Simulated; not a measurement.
A series of calculations on C$_{5}$H$_{13}$Al

### Relaxation

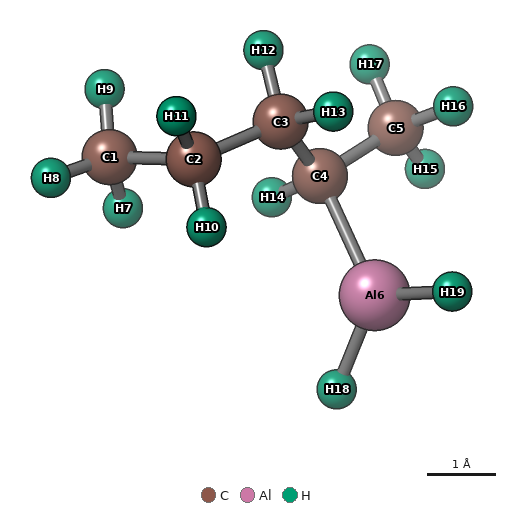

Starting structure of C5H13Al. Style: ball-and-stick. Shown at a tilt.

The run was meant to prepare an end point of a later path (torsion) calculation, from a guessed geometry; whether the relaxed structure still is that end point isn't judged here.

These are results of RKS CAM-B3LYP/STO-3G, not measurements.

Input
```yaml
crystal:
  periodic: [false, false, false]
  atoms:
    - { symbol: C, position_ang: [1.4598, -1.8424, -0.7812] }
    - { symbol: C, position_ang: [1.4156, -0.2729, -0.8562] }
    - { symbol: C, position_ang: [0.7114, 0.3856, 0.3513] }
    - { symbol: C, position_ang: [-0.7119, 0.1949, 0.4253] }
    - { symbol: C, position_ang: [-1.3246, 0.6444, 1.7649] }
    - { symbol: Al, position_ang: [-1.7601, 1.1893, -1.0419] }
    - { symbol: H, position_ang: [0.41, -2.1904, -0.92] }
    - { symbol: H, position_ang: [2.079, -2.1852, -1.6202] }
    - { symbol: H, position_ang: [1.8292, -2.1341, 0.2173] }
    - { symbol: H, position_ang: [0.9444, 0.0669, -1.7761] }
    - { symbol: H, position_ang: [2.4679, 0.0677, -0.8647] }
    - { symbol: H, position_ang: [1.2327, -0.0183, 1.3034] }
    - { symbol: H, position_ang: [0.9176, 1.5004, 0.3342] }
    - { symbol: H, position_ang: [-1.0594, -0.8802, 0.34] }
    - { symbol: H, position_ang: [-2.4248, 0.4685, 1.8434] }
    - { symbol: H, position_ang: [-1.1105, 1.7664, 1.9564] }
    - { symbol: H, position_ang: [-0.8402, 0.1025, 2.6036] }
    - { symbol: H, position_ang: [-2.6445, 0.3803, -2.0872] }
    - { symbol: H, position_ang: [-1.6336, 2.7522, -1.1357] }
basis:
  gaussian: { orbitals: STO-3G }
hamiltonian:
  xc: cam_b3lyp
relax:
  f_tol: 0.015
  max_steps: 40
output:
  orbitals: {}
```

Launched with:
```bash
dft run input.yaml --threads 1 --pin off --max-ram 2048MiB --backend cpu --events-out ev --progress --plain --runs-dir out
```

Question: What does the optimiser find from here?

Answer: The energy falls by 22.1 kcal/mol in 10 accepted moves (11 points after the start). Largest force component: 7 eV/Å at the start, 0.013 eV/Å at the end. The line search rejected the trial step at point 9 of the run, counted from 0. H19 moves most after the best rigid fit: 0.55 Å. By element the largest moves are H 0.55 Å, Al 0.37 Å, C 0.30 Å. Near-neighbour distances that change, for instance: C4–Al6 2.059 → 1.924 Å, C3–C4 1.438 → 1.561 Å, Al6–H18 1.590 → 1.495 Å, Al6–H19 1.571 → 1.494 Å. Bond angles that change, for instance: C3–C4–H14 115.2° → 107.4°, C5–C4–Al6 106.0° → 112.6°, H8–C1–H9 114.8° → 108.4°.

Final geometry:

```xyz
19

C     1.3140   -1.7015   -0.9970
C     1.4245   -0.1687   -0.7990
C     0.7505    0.3387    0.5124
C    -0.7986    0.1467    0.5300
C    -1.3824    0.7952    1.8198
Al   -1.5671    0.8748   -1.0768
H     0.2658   -2.0166   -1.0708
H     1.8312   -2.0089   -1.9149
H     1.7710   -2.2282   -0.1498
H     0.9723    0.3422   -1.6680
H     2.4881    0.1140   -0.7902
H     1.2153   -0.1783    1.3670
H     0.9856    1.4089    0.6230
H    -0.9955   -0.9329    0.5969
H    -2.4636    0.6185    1.9038
H    -1.2179    1.8814    1.8300
H    -0.9113    0.3833    2.7235
H    -2.3482    0.0011   -2.0046
H    -1.3756    2.3256   -1.3787
```

The end point in the same view:

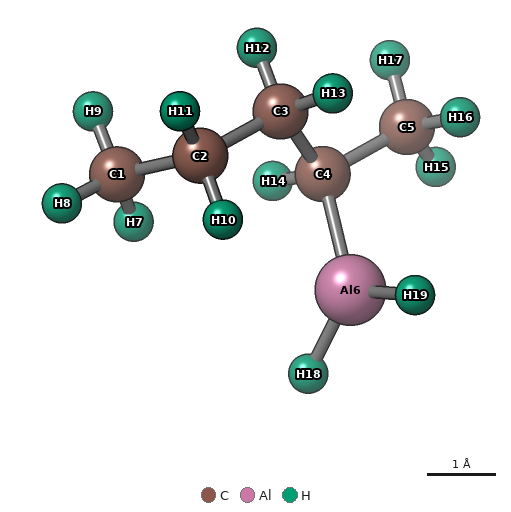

Limits of the set-up: STO-3G is a minimal basis, so the numbers are rough.

### Relaxation

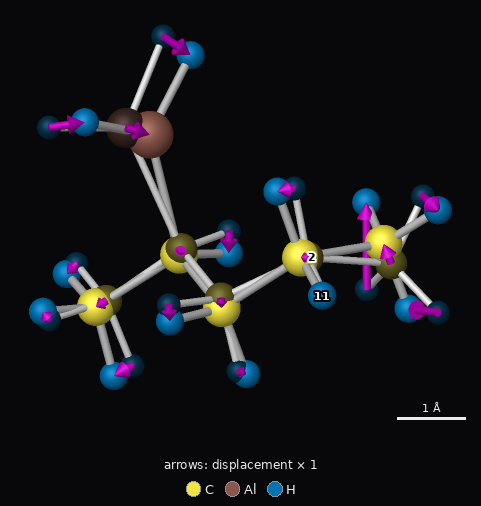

A relaxation of C$_{5}$H$_{13}$Al. The starting structure is drawn faded, the final one solid; purple arrows show the displacements, at their true length. The two geometries are superimposed by the best rigid fit.

The picture is a ball-and-stick view, seen at a tilt.

The run was meant to prepare an end point of a later path (torsion) calculation, from a guessed geometry; whether the relaxed structure still is that end point isn't judged here.

Theory: RKS CAM-B3LYP/STO-3G. Set-up: no spin polarisation; force threshold 0.015 eV/Å; at most 40 steps.

Which element moves most?

Answer. Hydrogen: up to 1.31 Å, against 0.38 Å for aluminium.

Describe the change and its energy.

Answer. Over 17 accepted moves (20 points after the start) the energy falls by 1.068 eV. The largest force component goes from 7.1 to 0.011 eV/Å. The line search rejected the trial steps at points 7, 10, 18 of the run, counted from 0. The forces were under the threshold at step 15 (counted from 0), but the run went on from there. The largest move after the best rigid fit is that of an H atom, 1.31 Å. Largest moves by element: H 1.31 Å, Al 0.38 Å, C 0.33 Å. Among the contacts that change: Al–C 2.059 → 1.924 Å, C–C 1.438 → 1.561 Å, Al–H 1.590 → 1.496 Å, Al–H 1.571 → 1.495 Å. Among the angles between lasting bonds that change: C–C–H 115.2° → 107.4°, H–C–H 114.8° → 108.3°, C–C–Al 106.0° → 112.5°. Among other motions, groups turn about C–C by about 55°.

Limits of the set-up: STO-3G is a minimal basis, so the numbers are rough.

### Path

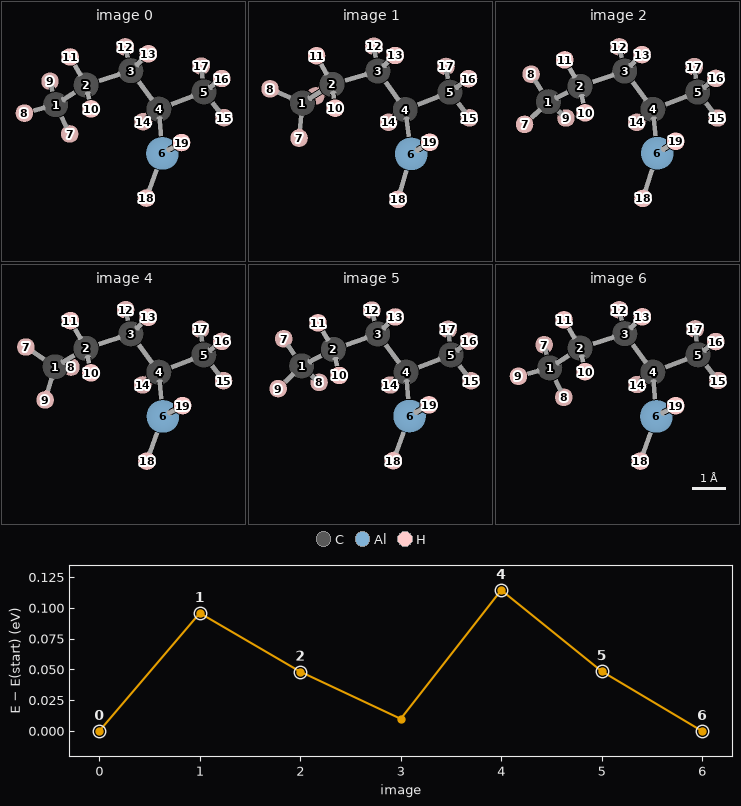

A nudged-elastic-band calculation for C5H13Al. Images are numbered from 0 (start) to 6 (end). The picture is a ball-and-stick view, seen at a tilt.

The calculation used RKS CAM-B3LYP/STO-3G. Run with 5 movable images; climbing image; force threshold 0.03 eV/Å; iteration limit 54; starting path through a guess of the saddle point.

> What happens along the path, and what is the barrier?

The two ends have the same energy, and the highest point, image 4, lies 0.114 eV above the start. The profile has 2 maxima (images 1, 4) with a dip at image 3 (+0.010 eV), so the process runs in steps. The path has more than one stage, and so few images may leave a stage unresolved. No bond forms or breaks between the ends. The band converged in 17 iterations. The largest component of the band force went from 210 to 0.0088 eV/Å. The climbing image converged on the top of the path. Its vibrational analysis gives one imaginary mode (223i cm⁻¹), as a transition state must have.

Limits of the set-up: STO-3G is a minimal basis, so the numbers are rough.

Cost: 7.8 min on 1 thread of Arm Neoverse V1 (shared host), peak memory 0.14 GiB.
